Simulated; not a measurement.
# Zr3SnO8: the cell at several levels of theory, part 2 of 3

The system is Zr3SnO8 in the cubic fluorite host structure, a generated structure that needn't be the ground state.

Plane waves.

## Step 3: Relaxing with r2SCAN

It starts from the cell of step 2.

File input.yaml:

```yaml
crystal:
  lattice:
    - [3.6509472121, -5.1249431403, 0.0]
    - [3.6509472121, 5.1249431403, 0.0]
    - [0.0, 0.0, 3.596685022]
  atoms:
    - { symbol: Zr, position: [0.0, 0.0, 0.0] }
    - { symbol: O, position: [0.3753712868, 0.6246287132, 0.5] }
    - { symbol: O, position: [0.1261920727, 0.8738079273, 0.5] }
    - { symbol: Zr, position: [0.5, 0.0, 0.5] }
    - { symbol: O, position: [0.8743924046, 0.6249929557, 0.0] }
    - { symbol: O, position: [0.6249929557, 0.8743924046, 0.0] }
    - { symbol: Zr, position: [0.0, 0.5, 0.5] }
    - { symbol: O, position: [0.3750070443, 0.1256075954, 0.0] }
    - { symbol: O, position: [0.1256075954, 0.3750070443, 0.0] }
    - { symbol: Sn, position: [0.5, 0.5, 0.0] }
    - { symbol: O, position: [0.8738079273, 0.1261920727, 0.5] }
    - { symbol: O, position: [0.6246287132, 0.3753712868, 0.5] }
kpoints:
  mp_grid: { grid: [4, 4, 6] }
hamiltonian:
  xc: r2scan
scf:
  occupations: { method: fermi_dirac, width: 0.02 }
relax:
  f_tol: 0.005
  cell: {}
output:
  write_density: true
  write_potential: true
  elf: true
  volumetric_format: npy
```

Output:

```text
Engine: dft, x86_64-unknown-linux-gnu
Pseudopotentials: kind: paw
Pseudopotential: Zr, paw, valence charge 12, recommended cutoff 500 eV (meta_gga), Zr.paw
Pseudopotential: O, paw, valence charge 6, recommended cutoff 500 eV (meta_gga), O.paw
Pseudopotential: Sn, paw, valence charge 14, recommended cutoff 500 eV (meta_gga), Sn.paw
Functional definition: r2SCAN
  parameter k0 = 0.174
  parameter k1 = 0.065
  parameter a1 = 4.9479
  exchange = r2scan_x(k0 = k0, k1 = k1, a1 = a1)
  correlation = r2scan_c
Crystal: 12 atoms, lattice volume = 134.594 Å³
Basis set: ecut = 500 eV, 3443 PW (Γ), exchange–correlation on 192×192×108 points (64 copies of the dense FFT grid, shifted against one another)
Bands: 61, of which v1, the nominal top of the filled ones, is band 49 counted from 1 (48 counted from 0)
Symmetry: 8 space group operations
Space group: Cmmm (ITA 65), of the structure as read, at distance tolerance 5.1e-5 Å
k-points: 28 of 96
Non-local potential: Zr, projectors of the file, l = 0: 3, l = 1: 2, l = 2: 2, l = 3: 2
Non-local potential: O, projectors of the file, l = 0: 2, l = 1: 2, l = 2: 1
Non-local potential: Sn, projectors of the file, l = 0: 2, l = 1: 2, l = 2: 2, l = 3: 2
PAW form: soft (Blöchl's): semilocal exchange-correlation on the pseudo side does not see the compensation charge
PAW frozen core: Zr, regenerated for the run's functional (the file was generated under x = pbe(κ = 0.804, μ = 0.2195149727645171), c = pbe(β = 0.06672455060314922))
PAW frozen core: O, regenerated for the run's functional (the file was generated under x = pbe(κ = 0.804, μ = 0.2195149727645171), c = pbe(β = 0.06672455060314922))
PAW frozen core: Sn, regenerated for the run's functional (the file was generated under x = pbe(κ = 0.804, μ = 0.2195149727645171), c = pbe(β = 0.06672455060314922))
PAW one-centre angular grid: Zr, 590 points (default); XC on 160 Gauss nodes
PAW one-centre angular grid: O, 302 points (default); XC on 160 Gauss nodes
PAW one-centre angular grid: Sn, 590 points (default); XC on 249 of its mesh's 2787 points in the sphere
Initial density: superposition of atomic densities (neutral atoms: chi_scale 0, normalization atom), corrected by the library's trained network
Initial wavefunctions: pseudopotential atomic-orbital guess
Functional: x = r2scan, c = r2scan; τ floored in thin density (d = 2e-4 eV/Å³)
SCF iter   1: F=—  HF=-23189.101311 eV  |F-HF|=—  |Δ(HF+E_count)|=         —  Δρ=1.65e-2  dr2=4.48e-1  dr2_τ=6.88e-1  ethr=1.77e-3  ⟨swp⟩=6.1  Hψ=6114  notcnv=0  defer=1
preconditioner: auto → Resta (q_TF=auto, 2.588 Å⁻¹)  ε∞=3.9  [insulator: Δε(μ)=2.888 eV  Ē_g=17.926 eV  σ=0.020 eV  W_gap=1.00  n_scr=36 (ndim 8)  ℏωp=30.7 eV  f_vac=0.029  D(μ)=0.00/eV (n_scr^D=0)  ε∞_Penn≈3.9]
SCF iter   2: F=—  HF=-23189.335305 eV  |F-HF|=—  |Δ(HF+E_count)|=   2.34e-1  Δρ=7.06e-3  dr2=3.51e-2  dr2_τ=1.37e-2  ethr=4.57e-4  ⟨swp⟩=2.1  Hψ=3008  notcnv=0  defer=168
SCF iter   3: F=—  HF=-23189.333602 eV  |F-HF|=—  |Δ(HF+E_count)|=   1.70e-3  Δρ=2.96e-3  dr2=5.99e-3  dr2_τ=7.05e-4  ethr=3.58e-5  ⟨swp⟩=2.2  Hψ=2976  notcnv=0  defer=168
SCF iter   4: F=—  HF=-23189.333606 eV  |F-HF|=—  |Δ(HF+E_count)|=   4.24e-6  Δρ=5.55e-4  dr2=2.67e-4  dr2_τ=5.59e-5  ethr=6.11e-6  ⟨swp⟩=2.5  Hψ=2957  notcnv=0  defer=168
SCF iter   5: F=—  HF=-23189.333385 eV  |F-HF|=—  |Δ(HF+E_count)|=   2.21e-4  Δρ=2.55e-4  dr2=6.81e-5  dr2_τ=1.34e-5  ethr=2.72e-7  ⟨swp⟩=2.0  Hψ=2638  notcnv=0  defer=168
SCF iter   6: F=—  HF=-23189.333678 eV  |F-HF|=—  |Δ(HF+E_count)|=   2.93e-4  Δρ=4.97e-5  dr2=1.96e-6  dr2_τ=2.87e-7  ethr=6.95e-8  ⟨swp⟩=2.0  Hψ=2489  notcnv=0  defer=168
SCF iter   7: F=—  HF=-23189.333679 eV  |F-HF|=—  |Δ(HF+E_count)|=   1.16e-6  Δρ=2.39e-5  dr2=6.38e-7  dr2_τ=8.77e-8  ethr=2.00e-9  ⟨swp⟩=2.0  Hψ=2550  notcnv=0  defer=168
SCF iter   8: F=-23189.333679 eV  HF=-23189.333679 eV  |F-HF|=2.06e-8  |Δ(HF+E_count)|=   1.06e-7  Δρ=6.09e-6  dr2=5.48e-8  dr2_τ=4.52e-9  ethr=1.02e-10  ⟨swp⟩=7.0  Hψ=11260  notcnv=0
SCF 1 converged in 8 iterations: F = -23189.333679 eV  dr2 = 5.48e-8
relax step   1: F+E_penalty+E_count = -23189.33367879 eV  Δ(F+E_penalty+E_count) = +0.000e0 eV  max|allowed force component| = 1.941e-1 eV/Å  Δτ_max = 0.0000 Å  P = -5.199 GPa  Ω = 134.594 Å³  (8 SCF iters, dr2 threshold 1.00e-7 eV, accepted)
Crystal: 12 atoms, lattice volume = 130.979 Å³
Basis set: ecut = 500 eV, 3347 PW (Γ), exchange–correlation on 192×192×108 points (64 copies of the dense FFT grid, shifted against one another)
Initial density: handed on by an earlier stage of this run
Initial wavefunctions: those handed on with the density
iter 1 solved again at ethr=2.04e-5 eV; its pass at ethr=3.10e-3 eV (dr2=2.00e-2 eV) is discarded
SCF iter   1: F=—  HF=-23189.333829 eV  |F-HF|=—  |Δ(HF+E_count)|=         —  Δρ=4.16e-3  dr2=1.95e-2  dr2_τ=9.45e-2  ethr=2.04e-5  ⟨swp⟩=3.1  Hψ=8802  notcnv=0
preconditioner: auto → Resta (q_TF=auto, 2.600 Å⁻¹)  ε∞=4.0  [insulator: Δε(μ)=2.796 eV  Ē_g=17.937 eV  σ=0.020 eV  W_gap=1.00  n_scr=36 (ndim 8)  ℏωp=31.1 eV  f_vac=0.024  D(μ)=0.00/eV (n_scr^D=0)  ε∞_Penn≈4.0]
SCF iter   2: F=—  HF=-23189.389204 eV  |F-HF|=—  |Δ(HF+E_count)|=   5.54e-2  Δρ=1.61e-3  dr2=3.99e-3  dr2_τ=3.20e-4  ethr=1.99e-5  ⟨swp⟩=2.1  Hψ=3420  notcnv=0
SCF iter   3: F=—  HF=-23189.388933 eV  |F-HF|=—  |Δ(HF+E_count)|=   2.71e-4  Δρ=5.57e-4  dr2=4.32e-4  dr2_τ=3.88e-5  ethr=4.07e-6  ⟨swp⟩=2.0  Hψ=2672  notcnv=0
SCF iter   4: F=—  HF=-23189.388931 eV  |F-HF|=—  |Δ(HF+E_count)|=   2.17e-6  Δρ=1.65e-4  dr2=4.47e-5  dr2_τ=2.72e-6  ethr=4.41e-7  ⟨swp⟩=2.8  Hψ=3092  notcnv=0
SCF iter   5: F=—  HF=-23189.388934 eV  |F-HF|=—  |Δ(HF+E_count)|=   2.65e-6  Δρ=1.30e-4  dr2=1.80e-5  dr2_τ=2.38e-6  ethr=4.56e-8  ⟨swp⟩=2.0  Hψ=2592  notcnv=0
SCF iter   6: F=—  HF=-23189.388930 eV  |F-HF|=—  |Δ(HF+E_count)|=   3.54e-6  Δρ=3.34e-5  dr2=1.28e-6  dr2_τ=1.17e-7  ethr=1.84e-8  ⟨swp⟩=2.0  Hψ=2527  notcnv=0
SCF iter   7: F=-23189.388930 eV  HF=-23189.388930 eV  |F-HF|=8.55e-9  |Δ(HF+E_count)|=   1.45e-8  Δρ=1.11e-5  dr2=9.74e-8  dr2_τ=1.62e-8  ethr=1.22e-9  ⟨swp⟩=9.4  Hψ=12710  notcnv=0
SCF 2 converged in 7 iterations: F = -23189.388930 eV  dr2 = 9.74e-8
relax step   2: F+E_penalty+E_count = -23189.38892997 eV  Δ(F+E_penalty+E_count) = -5.525e-2 eV  max|allowed force component| = 4.338e-2 eV/Å  Δτ_max = 0.0121 Å  P = +1.195 GPa  Ω = 130.979 Å³  energy of the carried Pulay correction = +2.784e-3 eV  (7 SCF iters, dr2 threshold 1.20e-6 eV, accepted)
Crystal: 12 atoms, lattice volume = 131.627 Å³
Basis set: ecut = 500 eV, 3371 PW (Γ), exchange–correlation on 192×192×108 points (64 copies of the dense FFT grid, shifted against one another)
iter 1 solved again at ethr=8.62e-7 eV; its pass at ethr=3.10e-3 eV (dr2=8.44e-4 eV) is discarded
SCF iter   1: F=—  HF=-23189.389053 eV  |F-HF|=—  |Δ(HF+E_count)|=         —  Δρ=7.62e-4  dr2=7.97e-4  dr2_τ=3.09e-3  ethr=8.62e-7  ⟨swp⟩=2.1  Hψ=8777  notcnv=0
preconditioner: auto → Resta (q_TF=auto, 2.597 Å⁻¹)  ε∞=4.0  [insulator: Δε(μ)=2.743 eV  Ē_g=17.879 eV  σ=0.020 eV  W_gap=1.00  n_scr=36 (ndim 8)  ℏωp=31.0 eV  f_vac=0.029  D(μ)=0.00/eV (n_scr^D=0)  ε∞_Penn≈4.0]
SCF iter   2: F=—  HF=-23189.391009 eV  |F-HF|=—  |Δ(HF+E_count)|=   1.96e-3  Δρ=3.02e-4  dr2=1.70e-4  dr2_τ=1.11e-5  ethr=8.13e-7  ⟨swp⟩=2.0  Hψ=2785  notcnv=0
SCF iter   3: F=—  HF=-23189.390983 eV  |F-HF|=—  |Δ(HF+E_count)|=   2.58e-5  Δρ=1.02e-4  dr2=1.65e-5  dr2_τ=1.95e-6  ethr=1.73e-7  ⟨swp⟩=2.0  Hψ=2360  notcnv=0
SCF iter   4: F=—  HF=-23189.390983 eV  |F-HF|=—  |Δ(HF+E_count)|=   3.62e-7  Δρ=5.80e-5  dr2=4.00e-6  dr2_τ=5.98e-7  ethr=1.68e-8  ⟨swp⟩=2.0  Hψ=2421  notcnv=0
SCF iter   5: F=-23189.390983 eV  HF=-23189.390983 eV  |F-HF|=2.15e-8  |Δ(HF+E_count)|=   4.41e-7  Δρ=1.88e-5  dr2=4.76e-7  dr2_τ=4.68e-8  ethr=1.22e-9  ⟨swp⟩=9.9  Hψ=13269  notcnv=0
SCF 3 converged in 5 iterations: F = -23189.390983 eV  dr2 = 4.76e-7
relax step   3: F+E_penalty+E_count = -23189.39098303 eV  Δ(F+E_penalty+E_count) = -2.053e-3 eV  max|allowed force component| = 1.275e-2 eV/Å  Δτ_max = 0.0018 Å  P = -0.036 GPa  Ω = 131.627 Å³  energy of the carried Pulay correction = +2.279e-3 eV  (5 SCF iters, dr2 threshold 1.20e-6 eV, accepted)
[... 8 lines left out ...]
relax step   4: F+E_penalty+E_count = -23189.39102716 eV  Δ(F+E_penalty+E_count) = -4.413e-5 eV  max|allowed force component| = 7.318e-3 eV/Å  Δτ_max = 0.0004 Å  P = -0.014 GPa  Ω = 131.614 Å³  energy of the carried Pulay correction = +2.290e-3 eV  (4 SCF iters, dr2 threshold 3.68e-8 eV, accepted)
[... 8 lines left out ...]
relax step   5: F+E_penalty+E_count = -23189.39107686 eV  Δ(F+E_penalty+E_count) = -4.970e-5 eV  max|allowed force component| = 1.156e-3 eV/Å  Δτ_max = 0.0003 Å  P = +0.001 GPa  Ω = 131.604 Å³  energy of the carried Pulay correction = +2.297e-3 eV  (4 SCF iters, dr2 threshold 4.35e-8 eV, accepted)
Initial wavefunctions: pseudopotential atomic-orbital guess (no wavefunctions were taken with the density)
iter 1 solved again at ethr=9.62e-8 eV; its pass at ethr=3.10e-3 eV (dr2=9.43e-5 eV) is discarded
SCF iter   1: F=—  HF=-23189.388376 eV  |F-HF|=—  |Δ(HF+E_count)|=         —  Δρ=8.86e-5  dr2=1.04e-6  dr2_τ=6.51e-6  ethr=9.62e-8  ⟨swp⟩=3.9  Hψ=11134  notcnv=0
SCF iter   2: F=—  HF=-23189.388675 eV  |F-HF|=—  |Δ(HF+E_count)|=   2.99e-4  Δρ=4.60e-5  dr2=3.07e-7  dr2_τ=3.66e-7  ethr=1.06e-9  ⟨swp⟩=2.2  Hψ=3014  notcnv=0
SCF iter   3: F=—  HF=-23189.388675 eV  |F-HF|=—  |Δ(HF+E_count)|=   4.82e-7  Δρ=1.00e-5  dr2=8.57e-8  dr2_τ=2.20e-8  ethr=3.14e-10  ⟨swp⟩=2.0  Hψ=2599  notcnv=0
SCF iter   4: F=—  HF=-23189.388675 eV  |F-HF|=—  |Δ(HF+E_count)|=   1.65e-8  Δρ=1.60e-6  dr2=2.55e-9  dr2_τ=4.77e-10  ethr=8.75e-11  ⟨swp⟩=2.0  Hψ=2473  notcnv=0
SCF iter   5: F=-23189.388675 eV  HF=-23189.388675 eV  |F-HF|=3.64e-12  |Δ(HF+E_count)|=  4.77e-10  Δρ=3.80e-7  dr2=1.18e-10  dr2_τ=2.65e-11  ethr=1.00e-12  ⟨swp⟩=5.7  Hψ=9585  notcnv=0
SCF 6 converged in 5 iterations: F = -23189.388675 eV  dr2 = 1.18e-10
relax step   6: F+E_penalty+E_count = -23189.38867540 eV  Δ(F+E_penalty+E_count) = +2.401e-3 eV  max|allowed force component| = 1.149e-3 eV/Å  Δτ_max = 0.0000 Å  P = +0.013 GPa  Ω = 131.604 Å³  stress off target by 2.63e-2 GPa  SCF on the basis re-selected at this cell (its energy is not comparable with the rows above)  (5 SCF iters)
basis re-selected at this cell: Δ(F+E_penalty+E_count) = +2.401e-3 eV, ΔP = +0.013 GPa vs the last step (what re-selecting the basis moved, of the pressure what is left beyond the Pulay correction that the steps carried, after the strain that the cell walked since its last selection, with what the two solves' SCF thresholds leave and, on support functions, any second-order correction that the steps lacked; it is no measure of the basis error at this ecutwfc). This SCF's stress stands 2.63e-2 GPa from its target on what of the cell is left free (relax.cell.stress_tol is 5.00e-2 GPa) and its largest allowed force component is 1.15e-3 eV/Å (relax.f_tol is 5.00e-3 eV/Å): within both
SCF converged after 5 iterations
Free energy (F): -23189.388675 eV
Harris-Foulkes:  -23189.388675 eV  (|F-HF|=3.64e-12)
Internal energy: -23189.388675 eV  (E = F + TS)
E sigma→0 (E₀):  -23189.388675 eV
Fermi energy:    13.081043 eV
--- Per-component energies (eV) ---
  E_band       = -269.226881
  E_kinetic    = 2612.675187
  E_local      = -4639.994297  (includes V_loc(G=0)·N_el)
  E_nonlocal   = 573.553335
  E_hartree    = 1797.702354
  E_xc         = -1435.651439
  E_vxc        = -1591.217686  (∫ρ·V_xc dr)
  E_paw        = -14361.220926  (= ΣΔE_a)
  E_vpaw       = -916.455034  (= ΣTr[D̂ρ^β])
  E_aug_tail   = 0.008329  (compensation charges beyond the density's cutoff)
  E_vtau       = 96.798389  (kinetic-family band-sum trace: ∫τ·v_τ [+ j·A + Jᵃ·Aᵃ] dr)
  E_ewald      = -7736.446785
  E_core_change = -0.014432  (= ΣΔE_core)
  E_smearing   = -0.000000  (= −TS)
  E_closure    = 0.000000  (closes the sum)
  Σ components = -23189.388675   (vs F -23189.388675, Δ=0.00e0)
--- Forces (eV/Å), atoms counted from 1 ---
  atom   1  Zr     0.00000000     0.00000000     0.00000000
  atom   2  O      0.00000000    -0.00114894     0.00000000
  atom   3  O      0.00000000    -0.00112957     0.00000000
  atom   4  Zr    -0.00000000     0.00000000     0.00000000
  atom   5  O      0.00095000    -0.00001448     0.00000000
  atom   6  O      0.00095000     0.00001448     0.00000000
  atom   7  Zr     0.00000000     0.00000000     0.00000000
  atom   8  O     -0.00095000    -0.00001448     0.00000000
  atom   9  O     -0.00095000     0.00001448     0.00000000
  atom  10  Sn     0.00000000     0.00000000     0.00000000
  atom  11  O      0.00000000     0.00112957     0.00000000
  atom  12  O      0.00000000     0.00114894     0.00000000
  max |Σ_I F_I| component: 2.17e-19 eV/Å
--- Stress (GPa, compression-positive) ---
        0.003126       0.000000       0.000000
        0.000000       0.010464       0.000000
        0.000000       0.000000       0.026328
  P = ⅓ Tr σ = 0.0133 GPa (0.133 kbar)
--- Band table (eV; the first three rows and the last of 28) ---
  k-point 0: bands = ["-37.9675", "-37.8396", "-37.8285", "-15.7971", "-15.5492", "-15.4220", "-15.2014", "-15.0959", "-15.0686", "-15.0431", "-15.0389", "-15.0295", "-9.6155", "-9.4892", "-9.2320", "-9.1916", "-9.1491", "-7.9121", "-6.7209", "-6.1214", "-5.9681", "-5.7620", "-5.6370", "-5.4223", "-4.9673", "4.8715", "6.6082", "6.6806", "6.7011", "7.4360", "7.5374", "7.6164", "7.6496", "7.8491", "8.3252", "8.4890", "8.6651", "8.8123", "9.2256", "9.4164", "9.5805", "9.8891", "10.0649", "10.6895", "10.7862", "11.0176", "11.0183", "11.0655", "11.6916", "14.6209", "15.7304", "15.7638", "16.2476", "16.5078", "16.6541", "16.8979", "18.1368", "18.7972", "19.1793", "19.8989", "20.1821"]
  k-point 1: bands = ["-37.9620", "-37.8362", "-37.8241", "-15.7320", "-15.5068", "-15.4063", "-15.3133", "-15.1598", "-15.1585", "-15.0939", "-15.0891", "-15.0488", "-9.5399", "-9.4688", "-9.3336", "-9.1855", "-9.1569", "-7.6859", "-6.5496", "-5.9252", "-5.8815", "-5.8779", "-5.6898", "-5.5300", "-5.0435", "4.8964", "6.5485", "6.8857", "6.9026", "6.9846", "7.1689", "7.4424", "7.7536", "7.8807", "7.9830", "8.4249", "8.6122", "9.3409", "9.4526", "9.7312", "9.8606", "10.0771", "10.3050", "10.3620", "10.5576", "10.6673", "10.8329", "11.1163", "11.5834", "15.0381", "15.9902", "15.9906", "16.3313", "16.4902", "16.6237", "17.2058", "18.2137", "18.8438", "18.9004", "19.4748", "19.6671"]
  k-point 2: bands = ["-37.9511", "-37.8294", "-37.8153", "-15.5742", "-15.5253", "-15.4093", "-15.4040", "-15.3843", "-15.3713", "-15.1597", "-15.1122", "-15.0493", "-9.5142", "-9.4345", "-9.3883", "-9.1725", "-9.1694", "-7.1746", "-6.2116", "-6.1164", "-5.8870", "-5.8867", "-5.7601", "-5.5319", "-4.9843", "4.6271", "6.2124", "6.2595", "7.1350", "7.2782", "7.2954", "7.5490", "7.8010", "7.8346", "8.1968", "8.5141", "8.8816", "9.2084", "9.2167", "9.5344", "9.7332", "9.8506", "10.2513", "10.6381", "10.8961", "10.9176", "11.0019", "11.0803", "11.4223", "15.7069", "16.2025", "16.2392", "16.3906", "16.5978", "16.7931", "17.3606", "18.2648", "18.5966", "18.8905", "18.9387", "19.0425"]
  k-point 27: bands = ["-37.9455", "-37.8260", "-37.8109", "-15.8312", "-15.6488", "-15.6466", "-15.3594", "-15.1797", "-15.1762", "-15.1359", "-15.1212", "-15.0434", "-9.6749", "-9.4632", "-9.3385", "-9.1833", "-9.1590", "-6.5697", "-6.5624", "-6.2066", "-5.7872", "-5.7639", "-5.4929", "-5.4457", "-5.4010", "3.9390", "5.9921", "6.8998", "7.5843", "7.6069", "7.6286", "7.6747", "7.8256", "8.0160", "8.1143", "8.4845", "8.8326", "8.9450", "9.2104", "9.4849", "9.8227", "9.8834", "9.9847", "10.1894", "10.5898", "10.6436", "11.0486", "11.6846", "11.7003", "14.4467", "15.9752", "16.3132", "16.3884", "16.5748", "16.8144", "18.1192", "18.6037", "18.6951", "18.7120", "19.0152", "19.4843"]
--- Relaxed structure (5 steps of the walk, 5 accepted, 1 SCFs on fresh bases) ---
  F+E_penalty+E_count = -23189.38867540 eV   max|allowed force component| = 1.149e-3 eV/Å   (the final SCF, on the basis selected at the relaxed cell)
  cell:  # Å, volume = 131.6043 Å³
    - [3.618430807822036, -5.087300649276403, 0.0]
    - [3.618430807822036, 5.087300649276403, 0.0]
    - [0.0, 0.0, 3.5746396749258618]
  atoms:
    - { symbol: Zr, position: [-3.9966211671471826e-20, -3.644031182957934e-20, 0.0] }
    - { symbol: O, position: [0.3763912419837814, 0.6236087580162186, 0.49999999999999994] }
    - { symbol: O, position: [0.12618165753034616, 0.8738183424696538, 0.49999999999999994] }
    - { symbol: Zr, position: [0.5, 0.0, 0.49999999999999994] }
    - { symbol: O, position: [0.8726132842009772, 0.6240739584285254, 0.0] }
    - { symbol: O, position: [0.6240739584285254, 0.8726132842009772, 0.0] }
    - { symbol: Zr, position: [0.0, 0.5, 0.49999999999999994] }
    - { symbol: O, position: [0.3759260415714746, 0.12738671579902286, 0.0] }
    - { symbol: O, position: [0.12738671579902286, 0.3759260415714746, 0.0] }
    - { symbol: Sn, position: [0.5, 0.5, 0.0] }
    - { symbol: O, position: [0.8738183424696538, 0.12618165753034616, 0.49999999999999994] }
    - { symbol: O, position: [0.6236087580162186, 0.3763912419837814, 0.49999999999999994] }
```

Run time: 9.3 s. Hardware: 1 × NVIDIA H100 80GB HBM3 with 2 threads of AMD EPYC 7R13 (Zen 3), shared host; peak host memory 1.4 GiB.

The path of the relaxation:

| step | energy change (meV/atom) | largest force (eV/Å) | pressure (GPa) | volume (Å³/atom) |
| --- | --- | --- | --- | --- |
| 1 | 0.0 | 0.1941 | -5.20 | 11.216 |
| 2 | -4.6 | 0.0434 | 1.19 | 10.915 |
| 3 | -4.8 | 0.0128 | -0.04 | 10.969 |
| 4 | -4.8 | 0.0073 | -0.01 | 10.968 |
| 5 | -4.8 | 0.0012 | 0.00 | 10.967 |
| 6 | -4.6 | 0.0011 | 0.01 | 10.967 |

Step 6 solves the same cell on a plane-wave basis chosen anew, so the energy can jump there without a move.

The table lists every geometry solved, with passes on a fresh basis, whose energies don't compare exactly with the rows above.

|  | before | after | change |
| --- | --- | --- | --- |
| a (Å) | 7.302 | 7.237 | -0.89 % |
| b (Å) | 10.250 | 10.175 | -0.73 % |
| c (Å) | 3.597 | 3.575 | -0.61 % |
| volume (Å³/atom) | 11.216 | 10.967 | -2.22 % |
| shortest distance (Å) | 2.206 | 2.185 | -0.93 % |
| space group | Cmmm | Cmmm | same |

Axes a, b and c in the maps are those of this run's conventional cell (a, b, c = 7.237, 10.175, 3.575 Å).

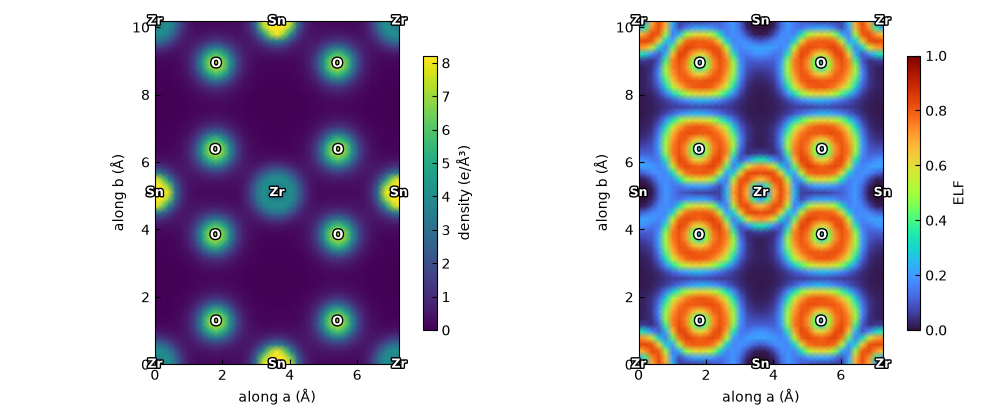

Density (left) and ELF (right) in a lattice plane of the grid's cell (edges 7.24 and 10.17 Å, at 0.000 of the third edge), which holds Zr and O and Sn. Only atoms in the plane are labelled; the density scale stops at 8.22 e/Å³. Both are smooth fields of the valence electrons: close to the nuclei they are not physical.

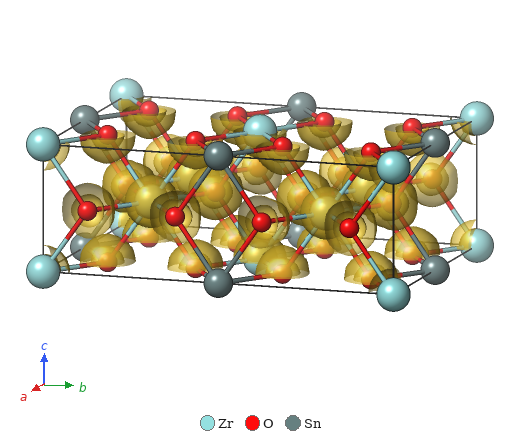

Surface of ELF = 0.78, drawn in one cell.

The highest ELF values outside the cores: 0.84 in the shell around O, 0.6 Å from O.

(Part 2 of 3 ends here.)
